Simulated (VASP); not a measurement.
# AlGa₃N₄: band-structure run (part 1 of 2)

System: AlGa₃N₄ (Cm, 8 atoms in the cell).
Method: Kohn-Sham DFT of a periodic cell, LDA, VASP PAW LDA potentials, recommended, no spin polarisation (VASP 6.6.1).

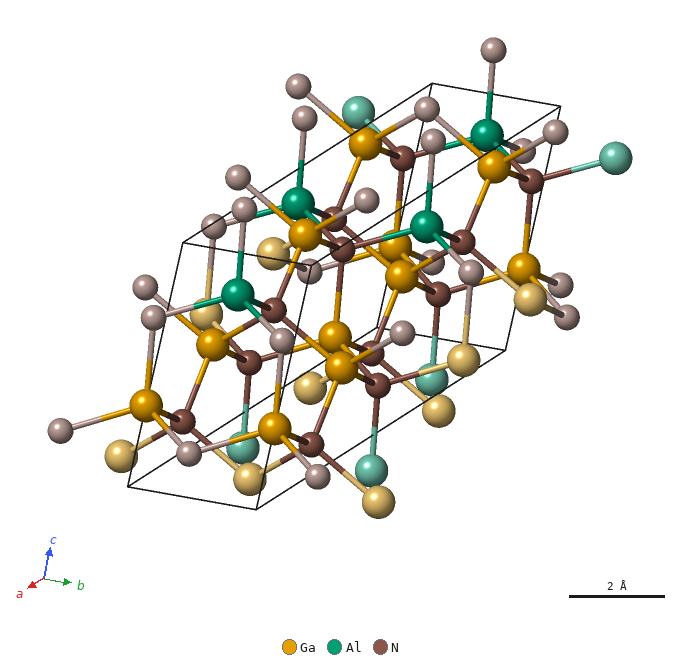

*The structure as given in the input (ball-and-stick view of the cell 2 times as large as that of the calculation, set on its symmetry axes, seen slightly off an axis; neighbours outside the cell are drawn fainter).*

Near neighbours in the crystal (not all of them lie inside the picture): Ga has 4 N at 1.88 to 1.90 Å; Al has 4 N at 1.84 to 1.85 Å; N has 1 Al at 1.84 to 1.85 Å and 3 Ga at 1.89 Å; N has 2 Al at 1.85 Å and 2 Ga at 1.90 Å; N has 4 Ga at 1.88 to 1.89 Å.

**INCAR**
```
SYSTEM = AlGa3N4
PREC     = Accurate       ! precision mode
ENCUT    = 300            ! plane-wave cutoff, eV
EDIFF    = 1E-6           ! SCF threshold, eV
ISMEAR   = 0              ! smearing method
SIGMA    = 0.02           ! smearing width, eV
LREAL    = .FALSE.        ! projectors in reciprocal space
LASPH    = .TRUE.         ! aspherical terms in the spheres
NELM     = 80             ! most SCF steps
ALGO     = Normal         ! electronic algorithm
ISIF     = 2              ! what is computed and relaxed
LWAVE    = .FALSE.        ! write WAVECAR
LCHARG   = .FALSE.        ! write CHGCAR
NBANDS   = 41             ! bands
KPAR     = 2
```

**KPOINTS**
```
Automatic mesh
0
G
  4 3 4
  0 0 0
```

**KPOINTS_OPT**
```
path GXLTWRX1ZGYSW,L1Y,Y1Z
15
line-mode
reciprocal
 0.0000000000  0.0000000000  0.0000000000  G
 0.5486100866  0.0000000000 -0.2743050433  X

 0.5486100866  0.0000000000 -0.2743050433  X
 0.5486100866  0.3541697425 -0.4513899146  L

 0.5486100866  0.3541697425 -0.4513899146  L
 0.5000000000  0.5000000000 -0.5000000000  T

 0.5000000000  0.5000000000 -0.5000000000  T
 0.5000000000  0.5000000000 -0.2500000000  W

 0.5000000000  0.5000000000 -0.2500000000  W
 0.5000000000  0.0000000000  0.0000000000  R

 0.5000000000  0.0000000000  0.0000000000  R
 0.4513899134  0.0000000000  0.2743050433  X1

 0.4513899134  0.0000000000  0.2743050433  X1
 0.0000000000  0.0000000000  0.5000000000  Z

 0.0000000000  0.0000000000  0.5000000000  Z
 0.0000000000  0.0000000000  0.0000000000  G

 0.0000000000  0.0000000000  0.0000000000  G
 0.0000000000  0.6458302575 -0.3229151287  Y

 0.0000000000  0.6458302575 -0.3229151287  Y
 0.0000000000  0.5000000000  0.0000000000  S

 0.0000000000  0.5000000000  0.0000000000  S
 0.5000000000  0.5000000000 -0.2500000000  W

 0.4513899134  0.6458302575 -0.5486100854  L1
 0.0000000000  0.6458302575 -0.3229151287  Y

 0.0000000000  0.3541697425  0.3229151287  Y1
 0.0000000000  0.0000000000  0.5000000000  Z
```

**POSCAR**
```
AlGa3N4                                 
1.0
   -3.0755832293      0.0000000000      0.0000000000
    0.0000000000      5.3184716581     -0.0012647473
    1.5377916147     -2.6580712398     -4.9798983489
  Ga              Al              N             
     3     1     4
Direct
     0.7502483535679551    0.4181758034975452    0.5004967271359045
     0.2479133690512205    0.9135730671164243    0.4958267581024356
     0.9993063990056619    0.3322961605773818    0.9986127780113154
     0.5002798758460599    0.8335768832818600    0.0005597316921113
     0.5602724861923788    0.2214225645849684    0.1205449723847577
     0.0573010550800556    0.7298735139805660    0.1146021301601128
     0.8099508249461894    0.1424663187971619    0.6199016498923788
     0.3147276263104870    0.6486156781640864    0.6294552526209740
```

Launch command:
```bash
cat potpaw_LDA.64/Ga_d/POTCAR potpaw_LDA.64/Al/POTCAR potpaw_LDA.64/N/POTCAR > POTCAR
mpirun -np 2 vasp_std > vasp.out
```

**OSZICAR**
```
N       E                     dE             d eps       ncg     rms          rms(c)
DAV:   1     0.485638585465E+03    0.48564E+03   -0.20139E+04  1634   0.192E+03
DAV:   2     0.147078271706E+02   -0.47093E+03   -0.43702E+03  1514   0.495E+02
DAV:   3    -0.624110349293E+02   -0.77119E+02   -0.75607E+02  1626   0.156E+02
DAV:   4    -0.664017103104E+02   -0.39907E+01   -0.39664E+01  1946   0.393E+01
DAV:   5    -0.664838978033E+02   -0.82187E-01   -0.82109E-01  1652   0.514E+00    0.158E+01
DAV:   6    -0.580065128339E+02    0.84774E+01   -0.21509E+01  2570   0.582E+01    0.565E+00
DAV:   7    -0.580563830211E+02   -0.49870E-01   -0.39099E+00  1650   0.942E+00    0.439E+00
DAV:   8    -0.579647192837E+02    0.91664E-01   -0.62911E-01  2089   0.974E+00    0.117E+00
DAV:   9    -0.579188195660E+02    0.45900E-01   -0.19177E-01  2348   0.676E+00    0.379E-01
DAV:  10    -0.579199556168E+02   -0.11361E-02   -0.16522E-02  1642   0.101E+00    0.147E-01
[... 102 further cycles ...]
DAV:   9    -0.325442275875E+04   -0.21731E-06     1132
       N       E                     dE             ncg
DAV:   1     0.106086458180E+05   -0.30200E+04      768
DAV:   2     0.692366001913E+04   -0.36850E+04      696
DAV:   3     0.631450797887E+04   -0.60915E+03      792
DAV:   4     0.628548413282E+04   -0.29024E+02      826
DAV:   5     0.628438463279E+04   -0.10995E+01      856
DAV:   6     0.628433229686E+04   -0.52336E-01      976
DAV:   7     0.628433165667E+04   -0.64019E-03      896
DAV:   8     0.628433165007E+04   -0.65963E-05      816
DAV:   9     0.628433164985E+04   -0.22443E-06      520
```

**Parts of OUTCAR**
```
SYSTEM = AlGa3N4
   PREC = Accurate
   ENCUT = 300
   EDIFF = 1E-6
   ISMEAR = 0
   LREAL = .FALSE.
   LASPH = .TRUE.
   NELM = 80
   ISIF = 2

 ion  position               nearest neighbor table
   1  0.750  0.418  0.500-   7 1.88   8 1.89   8 1.89   5 1.89   4 3.06   4 3.06   4 3.06
   2  0.248  0.914  0.496-   7 1.88   7 1.88   8 1.89   6 1.90   4 3.04   4 3.04   4 3.07
   3  0.999  0.332  0.999-   7 1.89   5 1.89   5 1.89   6 1.90   4 3.07   4 3.07   4 3.07   4 3.07

   4  0.500  0.834  0.001-   5 1.84   8 1.85   6 1.85   6 1.85   2 3.04   2 3.04   1 3.06   1 3.06
                             1 3.06   3 3.07   3 3.07   2 3.07   3 3.07   3 3.07
   5  0.560  0.221  0.121-   4 1.84   3 1.89   3 1.89   1 1.89
   6  0.057  0.730  0.115-   4 1.85   4 1.85   3 1.90   2 1.90
   7  0.810  0.142  0.620-   2 1.88   2 1.88   1 1.88   3 1.89
   8  0.315  0.649  0.629-   4 1.85   2 1.89   1 1.89   1 1.89

  LATTYP: Found a base centered monoclinic cell.
 ALAT       =    11.2897706409
 B/A-ratio  =     0.2724221180
 C/A-ratio  =     0.4710876755
 COS(beta)  =    -0.4706715514

  Lattice vectors:

 A1 = (   1.5377916147,  -2.6580712398,  -4.9798983489)
 A2 = (  -1.5377916146,  -2.6580712398,  -4.9798983489)
 A3 = (   0.0000000000,   5.3184716581,  -0.0012647473)

Analysis of symmetry for initial positions (statically):
=====================================================================
 Subroutine PRICEL returns:
 Original cell was already a primitive cell.

 Routine SETGRP: Setting up the symmetry group for a
 base centered monoclinic supercell.

 Subroutine GETGRP returns: Found  2 space group operations
 (whereof  2 operations were pure point group operations)
 out of a pool of  4 trial point group operations.

The static configuration has the point symmetry C_1h.

Analysis of symmetry for dynamics (positions and initial velocities):
=====================================================================
 Subroutine PRICEL returns:
 Original cell was already a primitive cell.

 Routine SETGRP: Setting up the symmetry group for a
 base centered monoclinic supercell.

 Subroutine GETGRP returns: Found  2 space group operations
 (whereof  2 operations were pure point group operations)
 out of a pool of  4 trial point group operations.

The dynamic configuration has the point symmetry C_1h.

 Subroutine INISYM returns: Found  2 space group operations
 (whereof  2 operations are pure point group operations),
 and found     1 'primitive' translations

----------------------------------------------------------------------------------------

                                     Primitive cell

  volume of cell :      81.4685

  direct lattice vectors                    reciprocal lattice vectors
    -3.075583229  0.000000000  0.000000000    -0.325141583 -0.000023873 -0.100390913
     0.000000000  5.318471658 -0.001264747     0.000000000  0.188000078 -0.100346948
     1.537791615 -2.658071240 -4.979898349     0.000000000 -0.000047746 -0.200781827

  length of vectors
     3.075583229  5.318471808  5.850601109     0.340287210  0.213104527  0.200781832

  position of ions in fractional coordinates (direct lattice)
     0.750248354  0.418175803  0.500496727
     0.247913369  0.913573067  0.495826758
     0.999306399  0.332296161  0.998612778
     0.500279876  0.833576883  0.000559732
     0.560272486  0.221422565  0.120544972
     0.057301055  0.729873514  0.114602130
     0.809950825  0.142466319  0.619901650
     0.314727626  0.648615678  0.629455253

  ion indices of the primitive-cell ions
   primitive index   ion index
                 1           1
                 2           2
                 3           3
                 4           4
                 5           5
                 6           6
                 7           7
                 8           8

----------------------------------------------------------------------------------------

 KPOINTS: Automatic mesh

Automatic generation of k-mesh.
 Grid dimensions read from file:
 generate k-points for:    4    3    4

 Generating k-lattice:

  Cartesian coordinates                     Fractional coordinates (reciprocal lattice)
    -0.081285396 -0.000005968 -0.025097728     0.250000000  0.000000000  0.000000000
     0.000000000  0.062666693 -0.033448983     0.000000000  0.333333333  0.000000000
     0.000000000 -0.000011937 -0.050195457     0.000000000  0.000000000  0.250000000

  Length of vectors
     0.085071802  0.071034842  0.050195458

  Shift w.r.t. Gamma in fractional coordinates (k-lattice)
     0.000000000  0.000000000  0.000000000

 Subroutine IBZKPT returns following result:
 ===========================================

 Found     17 irreducible k-points:

 Following reciprocal coordinates:
            Coordinates               Weight
  0.000000  0.000000  0.000000      1.000000
  0.250000  0.000000  0.000000      4.000000
  0.500000  0.000000  0.000000      2.000000
  0.000000  0.333333  0.000000      2.000000
  0.250000  0.333333  0.000000      4.000000
  0.500000  0.333333  0.000000      4.000000
 -0.250000  0.333333  0.000000      4.000000
  0.000000  0.000000  0.250000      2.000000
  0.250000 -0.000000  0.250000      4.000000
  0.500000  0.000000  0.250000      2.000000
  0.000000  0.333333  0.250000      2.000000
  0.250000  0.333333  0.250000      4.000000
  0.500000  0.333333  0.250000      4.000000
  0.000000 -0.333333  0.250000      2.000000
  0.250000 -0.333333  0.250000      4.000000
  0.000000  0.000000  0.500000      1.000000
  0.000000  0.333333  0.500000      2.000000
   k-points           NKPTS =     17   k-points in BZ     NKDIM =     17   number of bands    NBANDS=     41
   number of dos      NEDOS =    301   number of ions     NIONS =      8
   total plane-waves  NPLWV =  19440
   dimension x,y,z NGX =    18 NGY =   30 NGZ =   36
   dimension x,y,z NGXF=    36 NGYF=   60 NGZF=   72
   ions per type =               3   1   4
   NGX,Y,Z   is equivalent  to a cutoff of   9.73,  9.38, 10.23 a.u.
   NGXF,Y,Z  is equivalent  to a cutoff of  19.46, 18.75, 20.46 a.u.
 SYSTEM =  AlGa3N4
   PREC   = accura    normal or accurate (medium, high low for compatibility)
   ISTART =      0    job   : 0-new  1-cont  2-samecut
   ICHARG =      2    charge: 1-file 2-atom 10-const
   ISPIN  =      1    spin polarized calculation?
   LNONCOLLINEAR =      F non collinear calculations
   LSORBIT =      F    spin-orbit coupling
   LASPH  =      T    aspherical Exc in radial PAW
   ENCUT  =  300.0 eV  22.05 Ry    4.70 a.u.   4.34  7.51  8.26*2*pi/ulx,y,z
   NELM   =     80;   NELMIN=  2; NELMDL= -5     # of ELM steps
   EDIFF  = 0.1E-05   stopping-criterion for ELM
   LREAL  =      F    real-space projection
   EDIFFG = 0.1E-04   stopping-criterion for IOM
   NSW    =      0    number of steps for IOM
   IBRION =     -1    ionic relax: 0-MD 1-quasi-New 2-CG
   NFREE  =      0    steps in history (QN), initial steepest desc. (CG)
   ISIF   =      2    stress and relaxation
   ISYM   =      2    0-nonsym 1-usesym 2-fastsym
   POTIM  = 0.5000    time-step for ionic-motion
   TEBEG  =    0.0;   TEEND  =   0.0 temperature during run
   PSTRESS=    0.0 pullay stress
   NELECT =      62.0000    total number of electrons
   NUPDOWN=      -1.0000    fix difference up-down
   EMIN   =  10.00;   EMAX   =-10.00  energy-range for DOS
   EFERMI =   0.00;   METHOD = LEGACY
   ISMEAR =     0;   SIGMA  =   0.02  broadening in eV -4-tet -1-fermi 0-gaus
   EFERMI_NEDOS =   21; number of points for ismear=-14 and -15
   IALGO  =     38    algorithm
   IMIX   =      4    mixing-type and parameters
     AMIX     =   0.40;   BMIX     =  1.00
     AMIX_MAG =   1.60;   BMIX_MAG =  1.00
  volume/ion in A,a.u.               =      10.18        68.72
  Fermi-wavevector in a.u.,A,eV,Ry     =   1.494659  2.824496 30.395485  2.234005
  Thomas-Fermi vector in A             =   2.606903
   LORBIT       =      0    0 simple, 1 ext, 2 COOP (PROOUT), +10 PAW based schemes
   GGA     = CA    functional components
   LHFCALC =     F    Hartree Fock is set to
   AEXX    =    0.0000 exact exchange contribution
   IVDW    =     0    specifies the selected vdW correction
   LEPSILON=     F    determine dielectric tensor
   LRPA    =     F    only Hartree local field effects (RPA)
 non-spin polarized calculation
 Gauss-broadening in eV      SIGMA  =   0.02
  energy-cutoff  :      300.00
  volume of cell :       81.47
 maximum number of plane-waves:       969
 NGX is ok and might be reduce to    18
   NGX =  9   NGY = 15   NGZ = 17

 number of electron      61.9999984 magnetization

 Free energy of the ion-electron system (eV)
  ---------------------------------------------------
  ext. energy  EPLUGINS =         0.00000000
  ---------------------------------------------------
  free energy    TOTEN  =       -57.92002838 eV

  energy without entropy =      -57.92002838  energy(sigma->0) =      -57.92002838

 E-fermi :   6.5162     XC(G=0): -12.4030     alpha+bet :-15.2701
```

The LDA band structure behind this (8 atoms in its input) took 1.8 min of wall time on 2 MPI ranks of Intel Xeon Platinum 8259CL (Skylake/Cascade Lake). The host was shared, so the time is rough.
